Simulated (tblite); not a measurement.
# Energy and gradient calculation, with input and output: CH4FNZn (charge +1)

- system: CH4FNZn, charge +1, multiplicity 2
- method: IPEA1-xTB, U-SCC (tblite 0.8.0)

The geometry is that of the parent species in another charge or spin state. The geometry comes from this level: GFN2-xTB.

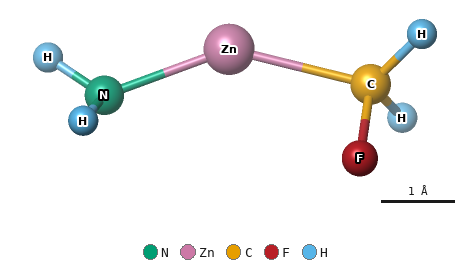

Fig. 1: The structure (ball-and-stick view, seen at a tilt). Sticks mark near contacts.

Results in brief

- outcome: converged
- total energy: −14.004108 hartree
- basis functions: 27
- largest force: 3.491 eV/Å
- hardware: 1 thread of Intel Xeon @ 2.50GHz (Skylake/Cascade Lake), 189 GiB of memory available, shared host
- peak memory: 0.067 GiB

Input file (run.py)
```python
# IPEA1-xTB energy and gradient
import json
import numpy as np
from tblite.interface import Calculator
from tblite.interface import symbols_to_numbers

symbols = list(map(str, np.loadtxt("molecule.xyz", skiprows=2, usecols=0, dtype=str, ndmin=1)))
numbers = np.array(symbols_to_numbers(symbols))
positions = np.loadtxt("molecule.xyz", skiprows=2, usecols=(1, 2, 3), ndmin=2) / 0.52917721

tb = Calculator("IPEA1-xTB", numbers, positions, charge=1, uhf=1)
tb.set("accuracy", 0.1)
tb.add("spin-polarization", 1.0)
sp = tb.singlepoint()

print(f"Energy: {sp.get('energy') * 627.5095:.8f} kcal/mol")
eps = np.atleast_2d(sp.get("orbital-energies")) * 27.211386
occ = np.atleast_2d(sp.get("orbital-occupations"))
filled = occ.sum(axis=0) if eps.shape[0] == 1 else occ[0]
homo = np.nonzero(filled > 0.5)[0].max()
print("  MO   occupation   energy/eV")
for i in range(max(0, homo - 4), min(eps.shape[1], homo + 5)):
    print(f"{i + 1:4d} {filled[i]:10.4f} {eps[0, i]:12.4f}")
mu = sp.get("dipole") * 2.541746
print(f"Dipole moment: {np.linalg.norm(mu):.4f} D, components " + " ".join(f"{c:.4f}" for c in mu))
q = sp.get("charges")
g = sp.get("gradient")
print("atom     charge      dE/dx        dE/dy        dE/dz   (Eh/bohr)")
for i, s in enumerate(symbols):
    print(f"{s:<2}{i + 1:<3} {q[i]:9.4f} {g[i, 0]:12.7f} {g[i, 1]:12.7f} {g[i, 2]:12.7f}")
print(f"gradient norm {np.linalg.norm(g):.6f} Eh/bohr")
out = {k: np.asarray(sp.get(k)).tolist() for k in ("energy", "gradient", "charges", "dipole", "orbital-energies", "orbital-occupations")}
out.update(symbols=symbols, positions=(positions * 0.529177210903).tolist())
json.dump(out, open("results.json", "w"))
```

File molecule.xyz
```
8
start geometry
N     -0.745310     1.803920    -0.651130
Zn     0.054120     0.532010     0.423570
C      0.783670    -1.353640     0.510360
F     -0.108400    -1.898290    -0.418870
H     -1.680000     1.595900    -0.978710
H     -0.745510     2.782780    -0.402250
H      0.662340    -1.943280     1.417030
H      1.779090    -1.519400     0.100020
```

Launched with:
```bash
python run.py
```

Output
```
------------------------------------------------------------
  cycle        total energy    energy error   density error
------------------------------------------------------------
      1     -13.23085774318  -1.3356518E+01   4.6378604E-01
      2     -13.13758502390   9.3272719E-02   3.7508496E-01
      3     -13.64442416058  -5.0683914E-01   2.4368184E-01
      4     -13.96330452967  -3.1888037E-01   1.2886919E-01
      5     -13.99279721630  -2.9492687E-02   8.5297699E-02
      6     -13.97004323345   2.2753983E-02   9.0290578E-02
      7     -14.00277123796  -3.2728005E-02   1.3352339E-02
      8     -14.00398521856  -1.2139806E-03   6.6940683E-03
      9     -14.00404885148  -6.3632922E-05   3.3493156E-03
     10     -14.00410346900  -5.4617528E-05   2.0328806E-03
     11     -14.00410754552  -4.0765140E-06   2.6069785E-04
     12     -14.00410766179  -1.1626721E-07   1.4706307E-04
     13     -14.00410772384  -6.2055294E-08   7.2339715E-05
     14     -14.00410774975  -2.5904233E-08   8.5798501E-06
     15     -14.00410774997  -2.2892976E-10   5.5418821E-06
     16     -14.00410775007  -9.1137764E-11   3.2817322E-06
     17     -14.00410775009  -2.7350566E-11   8.3656600E-07
------------------------------------------------------------

 total:                                   0.017 sec
Energy: -8787.71065221 kcal/mol
  MO   occupation   energy/eV
   7     1.0000     -20.7433
   8     1.0000     -20.0878
   9     1.0000     -18.5117
  10     1.0000     -17.9943
  11     1.0000     -17.1854
  12     0.0000     -13.1210
  13     0.0000     -10.9446
  14     0.0000     -10.7668
  15     0.0000     -10.1249
Dipole moment: 4.1623 D, components -0.3348 3.6660 1.9423
atom     charge      dE/dx        dE/dy        dE/dz   (Eh/bohr)
N 1     -0.2294    0.0023769   -0.0010396    0.0059716
Zn2      0.4797   -0.0081362    0.0036838   -0.0044836
C 3      0.0919    0.0253111    0.0551644    0.0304256
F 4     -0.1111   -0.0272825   -0.0275149   -0.0294982
H 5      0.2403    0.0058540    0.0017759    0.0023745
H 6      0.2465   -0.0010686   -0.0078505   -0.0018441
H 7      0.1372    0.0031107   -0.0099335   -0.0035379
H 8      0.1448   -0.0001653   -0.0142855    0.0005921
gradient norm 0.086936 Eh/bohr
```

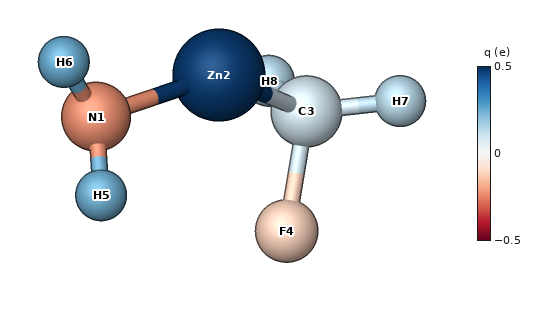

Fig. 2: Mulliken charges, as the colour of each atom (ball-and-stick view, seen at a tilt; atoms are numbered from 1 in the order of the input). By element: N −0.23, Zn +0.48, C +0.09, F −0.11 and H +0.14 to +0.25 e.

Time and hardware: the tblite run behind this (8 atoms in its input) took 0.35 s (wall time) on one thread of Intel Xeon at 2.5 GHz (Skylake/Cascade Lake). The machine was shared, so the time is rough.
